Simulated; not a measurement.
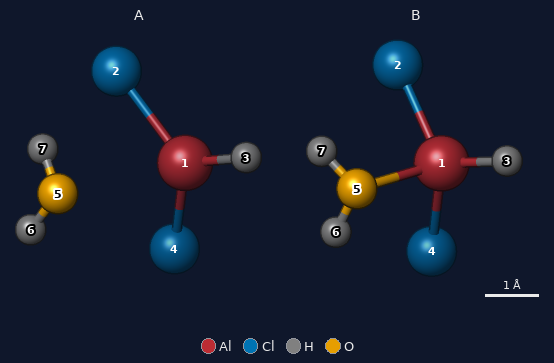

Two geometries of AlH3OCl2, drawn at one scale. One is the start of a relaxation, the other its converged end. The picture is a ball-and-stick view, seen at a tilt.

Theory: RKS B3LYP/def2-SVP. (no spin polarisation; force threshold 0.03 eV/Å; at most 50 steps)

Question: Which geometry has the lower energy?

Answer: Structure B is the relaxed one. The run was meant to prepare an end point of a later path (reaction) calculation, from a guessed geometry; whether the relaxed structure still is that end point isn't judged here. After 8 geometry steps the energy has fallen by 18.4 kcal/mol. The largest force component goes from 1.1 to 0.025 eV/Å. H6 moves most after the best rigid fit: 0.57 Å. By element the largest moves are H 0.57 Å, O 0.53 Å, Al 0.45 Å, Cl 0.43 Å. Some distances before and after: Al1–O5 2.959 → 1.992 Å, Al1–Cl2 2.199 → 2.148 Å, Al1–Cl4 2.104 → 2.147 Å, O5–H7 0.988 → 0.975 Å. New bonds form, among them: Al1–O5 (2.96 → 1.99 Å). Among the angles between lasting bonds that change: H3–Al1–Cl4 122.7° → 118.3°, H6–O5–H7 103.9° → 107.3°.

Limits of the set-up: the start holds two separate molecules, 2.6 Å apart at their closest, whose relative position is a soft coordinate and is computed without a dispersion correction.

Timing: the B3LYP/def2-SVP relaxation behind this (7 atoms in its input) took 28 s of wall time on one thread of Intel Xeon Platinum 8488C (Sapphire Rapids), with a peak memory of 0.18 GiB. Launch command: `dft run input.yaml --threads 1 --pin off --max-ram 2048MiB --backend cpu --events-out ev --progress --plain --runs-dir out`. The host was shared with other jobs. The program was a development build.
